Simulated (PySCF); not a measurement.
Atomic calculation, with input and output: Ta

System: Ta, configuration 1s2 2s2 2p6 3s2 3p6 3d10 4s2 4p6 4d10 4f14 5s2 5p6 5d2 6s2 6p1, multiplicity 4.
Method: unrestricted PW91, x2c-TZVPPall, spin-free X2C-1e, Gaussian nucleus (PySCF).

**Input file**
```python
from pyscf import gto, scf, dft, mp, cc
import basis_set_exchange as bse
mol = gto.M(atom="Ta 0 0 0", charge=0, spin=3, symmetry="D2h",
            basis=gto.basis.parse(bse.get_basis("x2c-TZVPPall", elements=["Ta"], fmt="nwchem")),
            nucmod="G")
mf = dft.UKS(mol, xc="PW91,PW91").sfx2c1e()
mf.irrep_nelec = {'Ag': (11, 10), 'B1g': (3, 2), 'B2g': (2, 2), 'B3g': (2, 2), 'Au': (1, 1), 'B1u': (6, 6), 'B2u': (7, 6), 'B3u': (6, 6)}
mf.kernel()
```

The script is an equivalent of what the driver set up; the driver started from orbitals of its own, so the log can be shorter than this script's would be, and it computed the properties (radii, ⟨L²⟩, response) afterwards. It held the occupations shell by shell, which the script's counts by irreducible representation don't always enforce.

Hardware: 1 CPU thread, shared host.

**The program's output (extracts)**
```
damping factor = 0
level_shift factor = 0
DIIS = <class 'pyscf.scf.diis.CDIIS'>
diis_start_cycle = 1
diis_space = 10
diis_damp = 0
SCF conv_tol = 1e-09
SCF conv_tol_grad = None
number electrons alpha = 38  beta = 35
XC functionals = PW91,PW91
    J. P. Perdew. In P. Ziesche and H. Eschrig, editors, Proceedings of the 75. WE-Heraeus-Seminar and 21st Annual International Symposium on Electronic Structure of Solids, 11. Berlin, 1991. Akademie Verlag.
    J. P. Perdew, J. A. Chevary, S. H. Vosko, K. A. Jackson, M. R. Pederson, D. J. Singh, and C. Fiolhais.,  Phys. Rev. B 46, 6671 (1992)
    J. P. Perdew, J. A. Chevary, S. H. Vosko, K. A. Jackson, M. R. Pederson, D. J. Singh, and C. Fiolhais.,  Phys. Rev. B 48, 4978 (1993)
    J. P. Perdew. In P. Ziesche and H. Eschrig, editors, Proceedings of the 75. WE-Heraeus-Seminar and 21st Annual International Symposium on Electronic Structure of Solids, 11. Berlin, 1991. Akademie Verlag.
    J. P. Perdew, J. A. Chevary, S. H. Vosko, K. A. Jackson, M. R. Pederson, D. J. Singh, and C. Fiolhais.,  Phys. Rev. B 46, 6671 (1992)
    J. P. Perdew, J. A. Chevary, S. H. Vosko, K. A. Jackson, M. R. Pederson, D. J. Singh, and C. Fiolhais.,  Phys. Rev. B 48, 4978 (1993)
cycle= 1 E= -15606.6859113332  delta_E= -0.0347  |g|= 0.337  |ddm|= 0.785
cycle= 2 E= -15606.6813553152  delta_E= 0.00456  |g|= 0.403  |ddm|= 0.597
cycle= 3 E= -15606.7006083283  delta_E= -0.0193  |g|= 0.0184  |ddm|= 0.318
cycle= 4 E= -15606.7015176279  delta_E= -0.000909  |g|= 0.0189  |ddm|= 0.147
cycle= 5 E= -15606.7020035867  delta_E= -0.000486  |g|= 0.0133  |ddm|= 0.0672
cycle= 6 E= -15606.7021643798  delta_E= -0.000161  |g|= 0.0127  |ddm|= 0.0276
cycle= 7 E= -15606.7031401207  delta_E= -0.000976  |g|= 0.00512  |ddm|= 0.254
cycle= 8 E= -15606.7031611588  delta_E= -2.1e-05  |g|= 0.00158  |ddm|= 0.0155
cycle= 9 E= -15606.7031690542  delta_E= -7.9e-06  |g|= 0.000556  |ddm|= 0.0312
cycle= 10 E= -15606.703169844  delta_E= -7.9e-07  |g|= 0.000139  |ddm|= 0.00525
cycle= 11 E= -15606.7031699047  delta_E= -6.07e-08  |g|= 4.98e-05  |ddm|= 0.00263
cycle= 12 E= -15606.7031699107  delta_E= -5.95e-09  |g|= 4.98e-06  |ddm|= 0.000634
cycle= 13 E= -15606.7031699107  delta_E= -4e-11  |g|= 2.84e-07  |ddm|= 5.64e-05
converged SCF energy = -15606.7031699107  <S^2> = 4.241535  2S+1 = 4.2386484
```

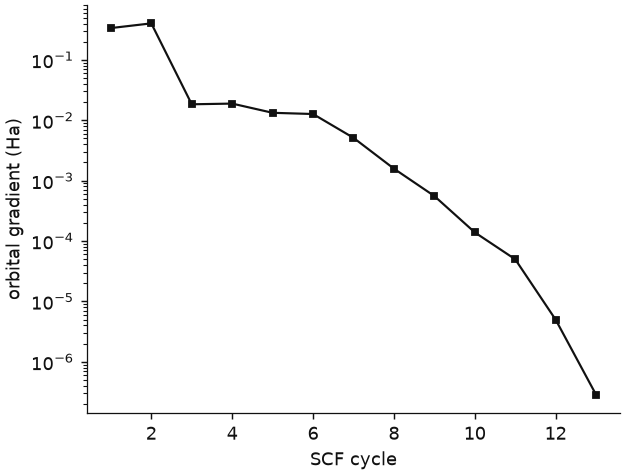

Convergence: orbital gradient against the SCF cycle. The residual falls almost steadily, with no more than small rises or pauses. It goes from 0.34 to 2.8×10⁻⁷ in 13 steps.

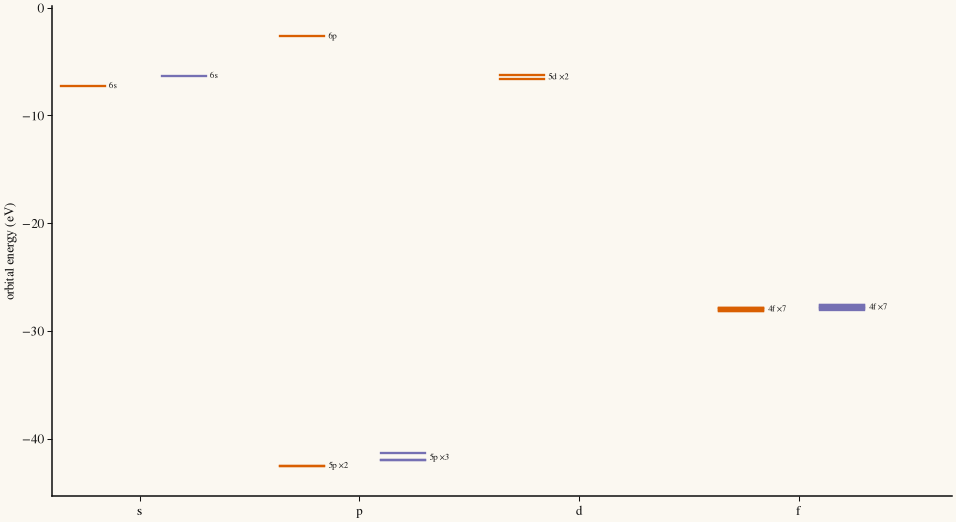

Orbital energies of the mean field, from the top down to −42.6 eV, by angular momentum, α spin at the left of each column and β at the right; ×n counts the orbitals under one label. Empty levels that the record names by l alone aren't drawn. The highest filled orbital is 6p α at −2.67 eV, the lowest empty one d α at −6.11 eV.

**Results in brief**

```tsv
quantity	value
outcome	converged
total energy	−15606.7032 hartree
⟨S²⟩	4.242
⟨L²⟩	15.23
SCF iterations	13
CPU time	8 s (integrals apart)
```

**Notes**

The driver held the occupations shell by shell, and empty d levels lie below the filled 6p. This is not the ground configuration of the species. ⟨S²⟩ is 4.24 where a pure state of this multiplicity has 3.75, so the determinant is spin-contaminated. ⟨L²⟩ departs from that of the intended term, so the determinant mixes terms. Caveats: populations left the configuration by 0.32 electrons.
